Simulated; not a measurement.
# HfO2: vibrational, elastic and dielectric response

The task, for HfO2: find the volume at zero pressure, see how it responds at chosen volumes and vary one setting at a time.

Program: an electronic-structure code. Level of theory: DFT PBE, scalar-relativistic, plane waves, PAW. These are calculated values, not measurements.

### 1 The starting structure

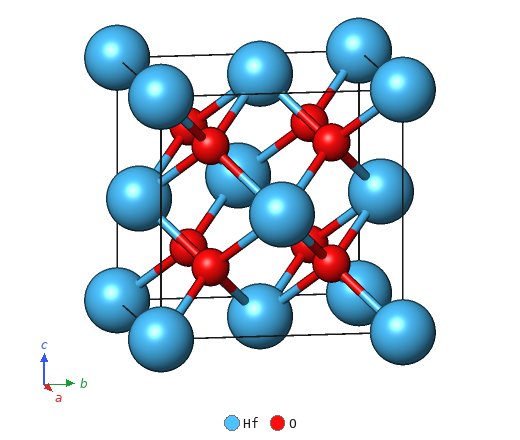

The starting structure, seen slightly off an axis (hafnium blue, oxygen red). Atoms on the faces are drawn again on the opposite ones. The cell drawn here is the conventional one.

As a file:

```cif
data_structure
_symmetry_space_group_name_H-M 'P 1'
_symmetry_Int_Tables_number 1
_cell_length_a 3.5490
_cell_length_b 3.5490
_cell_length_c 3.5490
_cell_angle_alpha 60.000
_cell_angle_beta 60.000
_cell_angle_gamma 60.000
_cell_volume 31.61
loop_
_atom_site_label
_atom_site_type_symbol
_atom_site_fract_x
_atom_site_fract_y
_atom_site_fract_z
_atom_site_occupancy
Hf1 Hf 0.00000 0.00000 0.00000 1
O1 O 0.25000 0.25000 0.25000 1
O2 O 0.75000 0.75000 0.75000 1
```

This is a trial structure built by rule; it need not be a known or stable form of this composition.

This is a trial structure, the fluorite prototype, and another one may lie lower.

### 2 Seeking zero pressure, try 1

The input, input.yaml:

```yaml
crystal:
  lattice:
    - [0.0, 2.5095106801, 2.5095106801]
    - [2.5095106801, 0.0, 2.5095106801]
    - [2.5095106801, 2.5095106801, 0.0]
  atoms:
    - { symbol: Hf, position: [0.0, 0.0, 0.0] }
    - { symbol: O, position: [0.25, 0.25, 0.25] }
    - { symbol: O, position: [0.75, 0.75, 0.75] }
basis:
  ecutwfc: 420
kpoints:
  mp_grid: { grid: [6, 6, 6] }
hamiltonian:
  xc: pbe
scf:
  occupations: { method: gaussian, width: 0.05 }
output:
  forces: true
  stress: true
  eigenvalues: true
```

On the command line:

```bash
> dft run input.yaml --threads 1 --pin off --max-ram 1228MiB --backend cpu --events-out ev --progress --plain --runs-dir out
```

Standard output (excerpt; [...] marks lines left out):

```text
[...]
SCF converged after 6 iterations
Free energy (F): -16861.353362 eV
[...]
E sigma→0 (E₀):  -16861.353362 eV
Fermi energy:    18.616760 eV
[...]
--- Forces (eV/Å), atoms counted from 1 ---
  atom   1  Hf    -0.00000000     0.00000000    -0.00000000
  atom   2  O     -0.00000000     0.00000000    -0.00000000
  atom   3  O      0.00000000     0.00000000     0.00000000
[...]
--- Stress (GPa, compression-positive) ---
       12.632331       0.000000       0.000000
       -0.000000      12.632331      -0.000000
       -0.000000       0.000000      12.632331
  P = ⅓ Tr σ = 12.6323 GPa (126.323 kbar)
--- Band table (eV; the first three rows and the last of 16) ---
  k-point 0: bands = ["-44.2066", "-12.7607", "-12.7607", "-12.7607", "-2.2856", "0.7066", "5.9182", "5.9182", "5.9182", "5.9922", "5.9922", "5.9922", "6.2154", "11.0960", "11.0960", "11.0960", "16.0540", "16.0540", "16.0540", "20.6338", "20.6338", "22.7054", "27.4985"]
[...]
```

Run time: 1.1 s. Hardware: 1 thread of Intel Xeon Platinum 8375C at 2.90GHz (Ice Lake), shared host; peak memory 0.34 GiB.

### 3 Coarse point 2 of the search for the rest volume

Edit input.yaml of step 2 so:

```diff
@@ -2,5 +2,5 @@
   lattice:
-    - [0.0, 2.5095106801, 2.5095106801]
-    - [2.5095106801, 0.0, 2.5095106801]
-    - [2.5095106801, 2.5095106801, 0.0]
+    - [0.0, 2.5946479125, 2.5946479125]
+    - [2.5946479125, 0.0, 2.5946479125]
+    - [2.5946479125, 2.5946479125, 0.0]
   atoms:
```

On the command line:

```bash
> dft run input.yaml --threads 1 --pin off --max-ram 1228MiB --backend cpu --events-out ev --progress --plain --runs-dir out
```

Standard output (excerpt; [...] marks lines left out):

```text
[...]
SCF converged after 7 iterations
Free energy (F): -16861.340163 eV
[...]
E sigma→0 (E₀):  -16861.340163 eV
Fermi energy:    16.485201 eV
[...]
--- Forces (eV/Å), atoms counted from 1 ---
  atom   1  Hf    -0.00000000     0.00000000     0.00000000
  atom   2  O     -0.00000000    -0.00000000     0.00000000
  atom   3  O      0.00000000    -0.00000000     0.00000000
[...]
--- Stress (GPa, compression-positive) ---
      -11.746354      -0.000000       0.000000
       -0.000000     -11.746354      -0.000000
        0.000000      -0.000000     -11.746354
  P = ⅓ Tr σ = -11.7464 GPa (-117.464 kbar)
--- Band table (eV; the first three rows and the last of 16) ---
  k-point 0: bands = ["-46.6844", "-15.1873", "-15.1873", "-15.1873", "-3.6632", "-1.1155", "3.3968", "3.3968", "3.3968", "3.4503", "3.4503", "3.4503", "3.6265", "9.7111", "9.7111", "9.7111", "14.0968", "14.0968", "14.0968", "18.4012", "18.4012", "19.9248", "24.2749"]
[...]
```

Run time: 1.1 s. Hardware: 1 thread of Intel Xeon Platinum 8375C at 2.90GHz (Ice Lake), shared host; peak memory 0.34 GiB.

### 4 Seeking zero pressure, try 3

Edit input.yaml of step 3 so:

```diff
@@ -2,5 +2,5 @@
   lattice:
-    - [0.0, 2.5946479125, 2.5946479125]
-    - [2.5946479125, 0.0, 2.5946479125]
-    - [2.5946479125, 2.5946479125, 0.0]
+    - [0.0, 2.5485007377, 2.5485007377]
+    - [2.5485007377, 0.0, 2.5485007377]
+    - [2.5485007377, 2.5485007377, 0.0]
   atoms:
```

On the command line:

```bash
> dft run input.yaml --threads 1 --pin off --max-ram 1228MiB --backend cpu --events-out ev --progress --plain --runs-dir out
```

Standard output (excerpt; [...] marks lines left out):

```text
[...]
SCF converged after 7 iterations
Free energy (F): -16861.410195 eV
[...]
E sigma→0 (E₀):  -16861.410195 eV
Fermi energy:    17.609771 eV
[...]
--- Forces (eV/Å), atoms counted from 1 ---
  atom   1  Hf    -0.00000000     0.00000000    -0.00000000
  atom   2  O     -0.00000000     0.00000000    -0.00000000
  atom   3  O     -0.00000000     0.00000000    -0.00000000
[...]
--- Stress (GPa, compression-positive) ---
        0.084249      -0.000000       0.000000
        0.000000       0.084249      -0.000000
        0.000000      -0.000000       0.084249
  P = ⅓ Tr σ = 0.0842 GPa (0.842 kbar)
--- Band table (eV; the first three rows and the last of 16) ---
  k-point 0: bands = ["-45.3716", "-13.9016", "-13.9016", "-13.9016", "-2.9388", "-0.1558", "4.7318", "4.7318", "4.7318", "4.7953", "4.7953", "4.7953", "4.9951", "10.4420", "10.4420", "10.4420", "15.1253", "15.1253", "15.1253", "19.5833", "19.5833", "21.3959", "25.9737"]
[...]
```

It took 0.98 s on 1 thread of Intel Xeon Platinum 8375C at 2.90GHz (Ice Lake), shared host; peak memory 0.35 GiB.

Symmetry fixes shape and atoms, so only the volume is sought, on a coarse mesh:

```tsv
try	volume (Å³/atom)	pressure (GPa)
1	10.536	12.63
2	11.645	-11.75
3	11.035	0.08
```

### 5 Single point at 1.000 V0

The input, input.yaml:

```yaml
crystal:
  lattice:
    - [0.0, 2.5485, 2.5485]
    - [2.5485, 0.0, 2.5485]
    - [2.5485, 2.5485, 0.0]
  atoms:
    - { symbol: Hf, position: [0.0, 0.0, 0.0] }
    - { symbol: O, position: [0.25, 0.25, 0.25] }
    - { symbol: O, position: [0.75, 0.75, 0.75] }
basis:
  ecutwfc: 420
kpoints:
  mp_grid: { grid: [8, 8, 8] }
hamiltonian:
  xc: pbe
scf:
  occupations: { method: gaussian, width: 0.02 }
output:
  forces: true
  stress: true
  eigenvalues: true
```

On the command line:

```bash
> dft run input.yaml --threads 1 --pin off --max-ram 1228MiB --backend cpu --events-out ev --progress --plain --runs-dir out
```

Standard output (excerpt; [...] marks lines left out):

```text
Warning: RAYON_NUM_THREADS=1 ignored (pool sized by the plan → 1); use --threads N
[...]
Pseudopotentials: kind: paw
Pseudopotential: Hf, paw, valence charge 26, recommended cutoff 420 eV (normal), Hf.paw
Pseudopotential: O, paw, valence charge 6, recommended cutoff 420 eV (normal), O.paw
Functional definition: PBE
[...]
Crystal: 3 atoms, lattice volume = 33.104 Å³
Basis set: ecut = 420 eV, 645 PW (Γ), exchange–correlation on 50×50×50 points (8 copies of the dense FFT grid, shifted against one another)
Bands: 23, of which v1, the nominal top of the filled ones, is band 19 counted from 1 (18 counted from 0)
Symmetry: 48 space group operations
Space group: Fm-3m (ITA 225), of the structure as read, at distance tolerance 3.2e-5 Å
k-points: 29 of 512
[...]
SCF iter   1: F=—  HF=-16861.408903 eV  |F-HF|=—  |Δ(HF+E_count)|=         —  Δρ=2.41e-3  dr2=1.38e-3  ethr=1.77e-3  ⟨swp⟩=5.1  Hψ=2493  notcnv=0
[...]
SCF iter   7: F=-16861.410021 eV  HF=-16861.410021 eV  |F-HF|=8.08e-9  |Δ(HF+E_count)|=   4.29e-9  Δρ=7.05e-6  dr2=1.30e-8  ethr=2.63e-10  ⟨swp⟩=4.5  Hψ=2583  notcnv=0
[...]
SCF converged after 7 iterations
Free energy (F): -16861.410021 eV
[...]
E sigma→0 (E₀):  -16861.410021 eV
Fermi energy:    17.609763 eV
[...]
--- Forces (eV/Å), atoms counted from 1 ---
  atom   1  Hf    -0.00000000    -0.00000000     0.00000000
  atom   2  O     -0.00000000     0.00000000     0.00000000
  atom   3  O     -0.00000000    -0.00000000     0.00000000
[...]
--- Stress (GPa, compression-positive) ---
        0.084847      -0.000000      -0.000000
       -0.000000       0.084847      -0.000000
       -0.000000       0.000000       0.084847
  P = ⅓ Tr σ = 0.0848 GPa (0.848 kbar)
--- Band table (eV; the first three rows and the last of 29) ---
  k-point 0: bands = ["-45.3716", "-13.9016", "-13.9016", "-13.9016", "-2.9388", "-0.1558", "4.7319", "4.7319", "4.7319", "4.7953", "4.7953", "4.7953", "4.9952", "10.4420", "10.4420", "10.4420", "15.1253", "15.1253", "15.1253", "19.5833", "19.5833", "21.3959", "25.9737"]
[...]
```

It took 1.4 s on 1 thread of Intel Xeon Platinum 8375C at 2.90GHz (Ice Lake), shared host; peak memory 0.36 GiB.

### 6 Changing settings: occupations.method cold, occupations.width 0.05

Edit input.yaml of step 5 so:

```diff
@@ -16,6 +16,6 @@
 scf:
-  occupations: { method: gaussian, width: 0.02 }
+  occupations: { method: cold, width: 0.05 }
 output:
   forces: true
+  eigenvalues: true
   stress: true
-  eigenvalues: true
```

On the command line:

```bash
> dft run input.yaml --threads 1 --pin off --max-ram 1228MiB --backend cpu --events-out ev --progress --plain --runs-dir out
```

Standard output (excerpt; [...] marks lines left out):

```text
Warning: RAYON_NUM_THREADS=1 ignored (pool sized by the plan → 1); use --threads N
[...]
[... 4 set-up lines as earlier in the session ...]
[...]
Crystal: 3 atoms, lattice volume = 33.104 Å³
Basis set: ecut = 420 eV, 645 PW (Γ), exchange–correlation on 50×50×50 points (8 copies of the dense FFT grid, shifted against one another)
Bands: 23, of which v1, the nominal top of the filled ones, is band 19 counted from 1 (18 counted from 0)
[... 2 set-up lines as earlier in the session ...]
k-points: 29 of 512
[...]
SCF iter   1: F=—  HF=-16861.408903 eV  |F-HF|=—  |Δ(HF+E_count)|=         —  Δρ=2.41e-3  dr2=1.38e-3  ethr=1.77e-3  ⟨swp⟩=4.7  Hψ=2444  notcnv=0
[...]
Free energy (F): -16861.410021 eV
[...]
E sigma→0 (E₀):  -16861.410021 eV
Fermi energy:    17.645071 eV
Step filling:    the computed levels leave a gap of 3.7470 eV = 74.9 smearing widths at the electron count; against every level under it full and every level over it empty, smearing changes F+E_penalty+E_count by +0.00e0 meV and its σ→0 estimate by +0.00e0 meV
[...]
--- Forces (eV/Å), atoms counted from 1 ---
  atom   1  Hf    -0.00000000     0.00000000     0.00000000
  atom   2  O     -0.00000000     0.00000000    -0.00000000
  atom   3  O     -0.00000000     0.00000000     0.00000000
[...]
--- Stress (GPa, compression-positive) ---
        0.082870       0.000000       0.000000
        0.000000       0.082870       0.000000
        0.000000      -0.000000       0.082870
  P = ⅓ Tr σ = 0.0829 GPa (0.829 kbar)
--- Band table (eV; the first three rows and the last of 29) ---
[... band rows left out ...]
[...]
```

It took 1.5 s on 1 thread of Intel Xeon Platinum 8375C at 2.90GHz (Ice Lake), shared host; peak memory 0.36 GiB.

```tsv
run	ending	energy change	pressure (GPa)	gap (eV)	force (eV/Å)	cycles	time
step 5	converged	0	0.1	3.75	0.00	7	1.4 s
variant	converged	0.0 meV/atom (σ→0)	0.1	3.75	0.00	6	1.5 s
```

Changing the smearing hardly moves the energy: 0.0 meV/atom. Cost: 6 SCF cycles against 7.

[end of part 1 of 2]
